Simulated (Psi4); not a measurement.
**wB97M-V/def2-SVP run of CH3BF3Ge+ (SMILES [CH3][Ge+]([F])[B](F)F)**

What is the energy change on altering one bond length of CH3BF3Ge+ at wB97M-V/def2-SVP? 

Program for the calculation: Psi4 1.11.

### 1 The molecule

CH3BF3Ge+: 9 atoms, total charge +1, spin state singlet. As SMILES, `[CH3][Ge+]([F])[B](F)F`. Geometry: a GFN2-xTB relaxation, a rough one for these elements and not checked as a minimum.

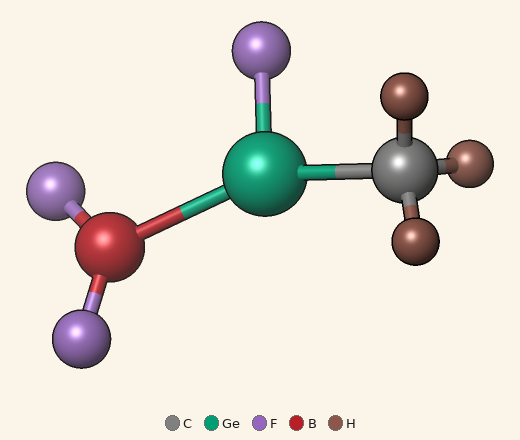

Viewed from a chosen angle; carbon grey, germanium teal, fluorine purple, boron red, hydrogen brown.

### 2 The energy at wB97M-V/def2-SVP

Input file run.py:

```python
import psi4

psi4.set_memory(1600000000)
psi4.set_num_threads(1)
psi4.set_output_file('run.log', False)

m = psi4.geometry("""
1 1
C
Ge 1 2.003447
F 2 1.729371 1 103.76596
B 2 2.228337 3 101.29543 1 179.92865
F 4 1.274379 2 115.3229 3 3.0259
F 4 1.276445 5 125.18282 2 179.91837
H 1 1.091959 2 111.81238 3 176.29358
H 1 1.09671 7 110.937 2 119.50696
H 1 1.096794 7 110.66542 8 121.01609
symmetry c1
""")

options = {'basis': 'def2-SVP', 'reference': 'rks', 'puream': True, 'e_convergence': 1e-09, 'd_convergence': 1e-08, 'scf_type': 'pk', 'dft_radial_points': 99, 'dft_spherical_points': 590}
psi4.set_options(options)

e, wfn = psi4.energy('WB97M-V', return_wfn=True)
print(f'total energy {e:.8f} hartree = {e * 27.211386:.5f} eV')
```

Run with:

```sh
$ python run.py
```

run.log:

```text
[...]
  Running in c1 symmetry.
[...]
  Nuclear repulsion =  431.116030251752250
[...]
  Multiplicity = 1
[...]
  Nalpha       = 36
  Nbeta        = 36
[...]
    Number of basis functions: 117
[...]
   @RKS iter   1: -2439.27624400316745   -3.02371e+00   1.92351e-02 DIIS/ADIIS
[...]
   @RKS iter  13: -2440.36921084230335   -8.64020e-12   3.16931e-09 DIIS
[...]
    Orbital Energies [Eh]
    ---------------------
    Doubly Occupied:
       1A   -399.599036     2A    -50.345791     3A    -44.767092
       4A    -44.763753     5A    -44.762200     6A    -25.149448
       7A    -25.149290     8A    -25.100286     9A    -10.587459
      10A     -7.270111    11A     -6.694791    12A     -4.839483
      13A     -4.830438    14A     -4.823851    15A     -1.638042
      16A     -1.629391    17A     -1.624335    18A     -1.622763
      19A     -1.617857    20A     -1.579903    21A     -1.556284
      22A     -1.464394    23A     -1.030478    24A     -0.911920
      25A     -0.879467    26A     -0.871764    27A     -0.829763
      28A     -0.818597    29A     -0.764548    30A     -0.756804
      31A     -0.739035    32A     -0.735936    33A     -0.723693
      34A     -0.713218    35A     -0.702691    36A     -0.618392
[...]
  @RKS Final Energy: -2440.36921084230335
   => Energetics <=
    Nuclear Repulsion Energy =            431.1160302517522496
    One-Electron Energy =               -4240.1300238806506968
    Two-Electron Energy =                1461.6790046858641290
    DFT Exchange-Correlation Energy =     -93.3333451643640046
    Empirical Dispersion Energy =           0.0000000000000000
    VV10 Nonlocal Energy =                  0.2991232650949192
    Total Energy =                      -2440.3692108423033460
[...]
 Multipole Moments:
 ------------------------------------------------------------------------------------
     Multipole            Electronic (a.u.)      Nuclear  (a.u.)        Total (a.u.)
 ------------------------------------------------------------------------------------
 L = 1.  Multiply by 2.5417464519 to convert [e a0] to [Debye]
 Dipole X            :         -0.0011163            0.0061290            0.0050127
 Dipole Y            :          0.8589809           -0.0932987            0.7656822
 Dipole Z            :          5.9236957           -7.4281188           -1.5044230
 Magnitude           :                                                    1.6880708
[...]
```

On the terminal:

```text
total energy -2440.36921084 hartree = -66405.82858 eV
```

Wall time 2.8 min (1 thread of Intel Xeon Platinum 8488C (Sapphire Rapids), shared host); peak memory 0.92 GiB.

### 3 The distorted shape at the same level

Input file input.json:

```json
{
  "schema_name": "qcschema_input",
  "schema_version": 1,
  "molecule": {
    "schema_name": "qcschema_molecule",
    "schema_version": 2,
    "symbols": ["C", "Ge", "F", "B", "F", "F", "H", "H", "H"],
    "geometry": [-2.79390905, -1.21557767, 1.27102412, 0.90156377, -0.3935657, 1.30721238, 0.97189937, 2.87350621, 1.27026823, 5.01198265, -1.3064546, 1.36346952, 6.48768868, 0.59351384, 1.47286577, 5.71771977, -3.61167481, 1.28429, -3.12597173, -3.24950879, 1.16659786, -4.27820767, 0.53033274, -1.67267218, -3.61518403, -0.42835556, 3.00354393],
    "molecular_charge": 1,
    "molecular_multiplicity": 1,
    "fix_symmetry": "c1"
  },
  "driver": "energy",
  "model": {
    "method": "wb97m-v",
    "basis": "def2-SVP"
  },
  "keywords": {
    "puream": true,
    "e_convergence": 1e-09,
    "d_convergence": 1e-08,
    "scf_type": "pk",
    "dft_radial_points": 99,
    "dft_spherical_points": 590
  }
}
```

Run with:

```sh
$ psi4 --qcschema input.json -n 1 --memory 1600MB
```

stdout:

```text
[...]
  Running in c1 symmetry.
[...]
  Nuclear repulsion =  427.921126406757537
[...]
  Multiplicity = 1
[...]
  Nalpha       = 36
  Nbeta        = 36
[...]
    Number of basis functions: 117
[...]
   @RKS iter   1: -2439.04155473088304   -3.07610e+00   1.94562e-02 ADIIS/DIIS
[...]
   @RKS iter  15: -2440.23798617969305   -3.18323e-12   3.94637e-09 DIIS
[...]
    Orbital Energies [Eh]
    ---------------------
    Doubly Occupied:
       1A   -399.591195     2A    -50.337900     3A    -44.759124
       4A    -44.755863     5A    -44.754401     6A    -25.146809
       7A    -25.146576     8A    -25.092189     9A    -10.621362
      10A     -7.267330    11A     -6.686967    12A     -4.831325
      13A     -4.822655    14A     -4.816346    15A     -1.630002
      16A     -1.621315    17A     -1.616452    18A     -1.615143
      19A     -1.610300    20A     -1.577227    21A     -1.553601
      22A     -1.456620    23A     -1.003205    24A     -0.908263
      25A     -0.872874    26A     -0.868781    27A     -0.827076
      28A     -0.813367    29A     -0.761931    30A     -0.753845
      31A     -0.734146    32A     -0.724045    33A     -0.715309
      34A     -0.699689    35A     -0.626950    36A     -0.583192
[...]
  @RKS Final Energy: -2440.23798617969305
   => Energetics <=
    Nuclear Repulsion Energy =            427.9211264067575371
    One-Electron Energy =               -4234.1683552150279866
    Two-Electron Energy =                1458.9170136354860006
    DFT Exchange-Correlation Energy =     -93.2065788757153513
    Empirical Dispersion Energy =           0.0000000000000000
    VV10 Nonlocal Energy =                  0.2988078688073457
    Total Energy =                      -2440.2379861796925979
[...]
 Multipole Moments:
 ------------------------------------------------------------------------------------
     Multipole            Electronic (a.u.)      Nuclear  (a.u.)        Total (a.u.)
 ------------------------------------------------------------------------------------
 L = 1.  Multiply by 2.5417464519 to convert [e a0] to [Debye]
 Dipole X            :          6.1017474           -7.6213482           -1.5196008
 Dipole Y            :          0.1185047           -1.1094335           -0.9909288
 Dipole Z            :          0.5667123           -0.7612165           -0.1945042
 Magnitude           :                                                    1.8245433
[...]
```

The result, in JSON:

```text
{
 "driver": "energy",
 "model": {
  "method": "wb97m-v",
  "basis": "def2-SVP"
 },
 "success": true,
 "return_result": -2440.237986179693,
 "properties": {
  "calcinfo_nbasis": 117,
  "calcinfo_nmo": 117,
  "calcinfo_nalpha": 36,
  "calcinfo_nbeta": 36,
  "calcinfo_natom": 9,
  "nuclear_repulsion_energy": 427.92112640675754,
  "return_energy": -2440.237986179693,
  "scf_one_electron_energy": -4234.168355215028,
  "scf_two_electron_energy": 1458.917013635486,
  "scf_vv10_energy": 0.29880786880734567,
  "scf_xc_energy": -93.20657887571535,
  "scf_dipole_moment": [-1.519600824102894, -0.9909287927084258, -0.1945042147329703],
  "scf_total_energy": -2440.237986179693,
  "scf_iterations": 15
 }
}
```

Wall time 3.3 min (1 thread of Intel Xeon Platinum 8488C (Sapphire Rapids), shared host); peak memory 0.91 GiB.

### 4 Summary of results

Level: wB97M-V/def2-SVP.

| quantity | value |
| --- | --- |
| first shape: total energy | -2440.36921 Eh |
| first shape: HOMO energy | -16.83 eV |
| first shape: LUMO energy | -7.00 eV |
| first shape: HOMO–LUMO gap | 9.83 eV |
| distorted shape: total energy | -2440.23799 Eh |
| distorted shape: HOMO energy | -15.87 eV |
| distorted shape: LUMO energy | -7.03 eV |
| distorted shape: HOMO–LUMO gap | 8.84 eV |
| energy change with the C1–H8 bond stretched from 1.097 to 1.974 Å | 3.571 eV |

**Reading.** With the C1–H8 bond stretched from 1.097 to 1.974 Å the energy rises by 3.57 eV (82 kcal/mol). The first shape isn't relaxed at this level, so the change isn't measured from a minimum.
